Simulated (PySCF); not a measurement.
```xyz
2
charge 0, multiplicity 1
Ga   -0.4975    0.6486    0.7019
H    -1.4075    1.6091    1.7406
```

Describe the molecule in this file.

The molecule is GaH. This geometry has C∞v symmetry.

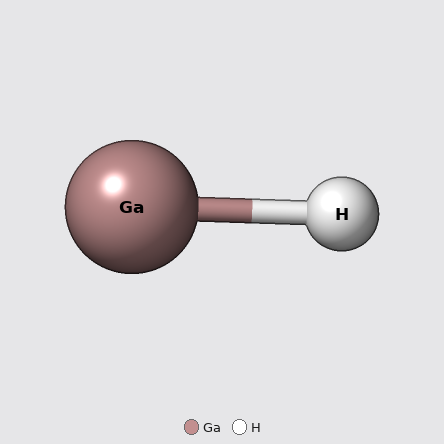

(Drawn from a calculation with PySCF.)

Time and hardware: the PBE0-D4/def2-TZVP vibrational analysis behind this (2 atoms in its input) took 4.6 s (wall time) on 4 threads of Arm Neoverse V1. The host was shared, so the time is rough.
